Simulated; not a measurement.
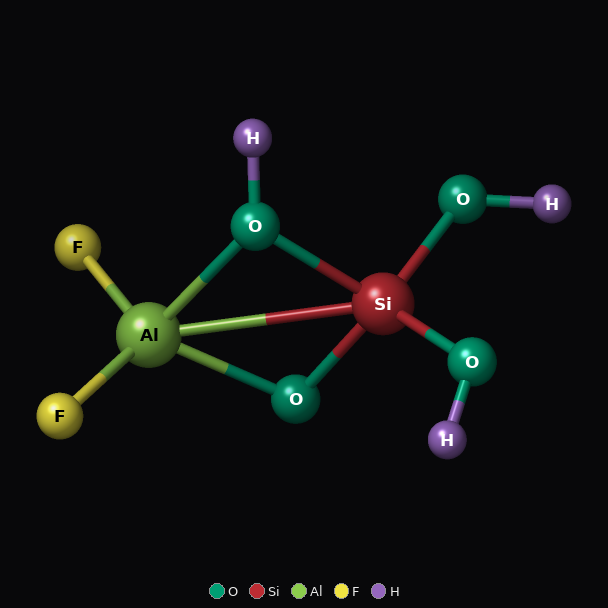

Starting geometry of the run.

Input:

```yaml
crystal:
  periodic: [false, false, false]
  atoms:
    - {symbol: O, position_ang: [-0.484857, -0.586136, 0.836322]}
    - {symbol: Si, position_ang: [0.730405, -0.116090, -0.293672]}
    - {symbol: O, position_ang: [2.020670, 0.267916, 0.598525]}
    - {symbol: O, position_ang: [1.166400, -1.314265, -1.290733]}
    - {symbol: O, position_ang: [-0.213201, 1.021352, -0.899894]}
    - {symbol: Al, position_ang: [-1.594774, 0.861398, 0.180991]}
    - {symbol: F, position_ang: [-2.968857, 0.229139, -0.467607]}
    - {symbol: F, position_ang: [-1.774252, 1.935080, 1.415898]}
    - {symbol: H, position_ang: [-0.302430, -0.901129, 1.724053]}
    - {symbol: H, position_ang: [2.886849, 0.034561, 0.261495]}
    - {symbol: H, position_ang: [0.599447, -1.488728, -2.044679]}
basis:
  gaussian: {orbitals: "6-31G*"}
hamiltonian: {xc: {name: BLYP}, dispersion: d3bjatm}
md: {timestep: 1 fs, n_steps: 50, ensemble: nvt_nose_hoover, temperature: 1500, initial_velocities: maxwell_boltzmann, seed: 192}
```

Command:

```sh
dft run in.yaml --threads 4 --pin off --events-out ev --progress --plain --max-ram 11315MiB
```

Output (its end):

```
mean field -28152.17589878 eV, -1034.5733820500 hartree, gradient 2.6e-5 eV, S^2 0.000000; 1 other end points of the search recorded, 0 dependent functions left out
the calculation of the forces begins
reference -28152.17629172 eV, -1034.5733964902 hartree; 40, 40 occupied and 94, 94 virtual orbitals, 1338 factors
md step    50: t =    50.00 fs  T =   884.3 K  F+E_penalty+E_count = -28152.74774109 eV  E_kin = 1.028690 eV  conserved = -28151.82797842 eV  (30 SCF iters, 3 dispersion substeps)
Total energy: -28152.74813403 eV, -1034.5944113075 hartree
Atom 0 at    -0.453078    -0.559302     0.845827 Å, force    -2.797130    -1.199787     4.217240 eV/Å
Atom 1 at     0.741010    -0.092931    -0.257111 Å, force    -0.423796    -0.402278    -0.284062 eV/Å
Atom 2 at     2.101745     0.173668     0.585134 Å, force     0.461624     1.565831     0.127108 eV/Å
Atom 3 at     1.109042    -1.288476    -1.283406 Å, force    -0.287057    -0.616786    -1.616663 eV/Å
Atom 4 at    -0.211619     1.087813    -0.871367 Å, force     0.786673     0.237759    -0.703112 eV/Å
Atom 5 at    -1.635275     0.829975     0.152938 Å, force     0.536315    -0.869582    -1.273194 eV/Å
Atom 6 at    -3.017688     0.218021    -0.495926 Å, force    -0.568915    -0.183244    -0.233193 eV/Å
Atom 7 at    -1.677122     1.843870     1.396419 Å, force    -0.439409     1.451497     1.850159 eV/Å
Atom 8 at    -0.643094    -0.662638     1.901635 Å, force     1.405944     0.156938    -3.189987 eV/Å
Atom 9 at     2.114688     1.130367     0.323203 Å, force     1.128232     0.281522     0.745154 eV/Å
Atom 10 at     0.684654    -1.092729    -2.158231 Å, force     0.197520    -0.421871     0.360549 eV/Å
Dipole moment:     0.273110    -0.107405     0.097972 e Å
```

Self-consistency was reached.

The run behind this (11 atoms in its input) needed 46 s of wall time on 4 threads of Intel Xeon 6975P-C. The host was shared with other jobs. The program was a development build.
